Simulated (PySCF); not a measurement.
```json
{"atom": "C", "x (Å)": "-1.9194", "y (Å)": "-0.4617", "z (Å)": "0.0020"}
{"atom": "P", "x (Å)": "-0.4004", "y (Å)": "0.4360", "z (Å)": "-0.4202"}
{"atom": "O", "x (Å)": "-0.2232", "y (Å)": "0.9187", "z (Å)": "-1.7884"}
{"atom": "O", "x (Å)": "-0.3111", "y (Å)": "1.6017", "z (Å)": "0.6716"}
{"atom": "C", "x (Å)": "0.9367", "y (Å)": "-0.7298", "z (Å)": "0.0964"}
{"atom": "F", "x (Å)": "0.6311", "y (Å)": "-2.0196", "z (Å)": "0.2788"}
{"atom": "C", "x (Å)": "2.1800", "y (Å)": "-0.2875", "z (Å)": "0.1823"}
{"atom": "F", "x (Å)": "2.4395", "y (Å)": "0.9996", "z (Å)": "-0.0034"}
{"atom": "F", "x (Å)": "3.2795", "y (Å)": "-0.9544", "z (Å)": "0.4770"}
{"atom": "H", "x (Å)": "-1.9447", "y (Å)": "-0.6864", "z (Å)": "1.0634"}
{"atom": "H", "x (Å)": "-1.9579", "y (Å)": "-1.3809", "z (Å)": "-0.5766"}
{"atom": "H", "x (Å)": "-2.7630", "y (Å)": "0.1688", "z (Å)": "-0.2682"}
{"atom": "H", "x (Å)": "0.0485", "y (Å)": "2.3960", "z (Å)": "0.2673"}
```

Geometry: GFN2-xTB.

Level of theory: CAM-B3LYP/def2-SVPD, SCF density, gas phase (PySCF).

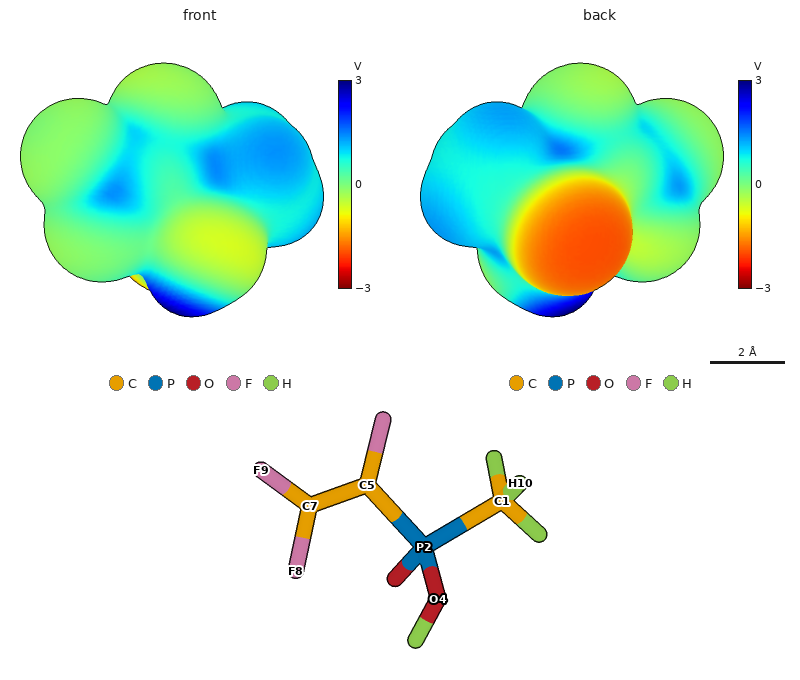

C₃H₄F₃O₂P. The electrostatic potential painted on the density surface at 0.002 e/bohr³, seen from the front and from behind; the colour scale runs from red (negative) to blue (positive). The bare structure is drawn below in the same view.

> Describe the electrostatic potential map.

The most negative region (about −2.0 V, or −46 kcal/mol for a unit charge) lies over O3, the most positive (about +2.9 V, or +67 kcal/mol for a unit charge) over H13. O3 is a likely acceptor of a hydrogen bond.

> How polar is the molecule by this calculation?

Its dipole moment is 2.67 D.

Timing: the TDDFT CAM-B3LYP/def2-SVPD run behind this (13 atoms in its input) took 2.3 min of wall time on one thread (processor not recorded).
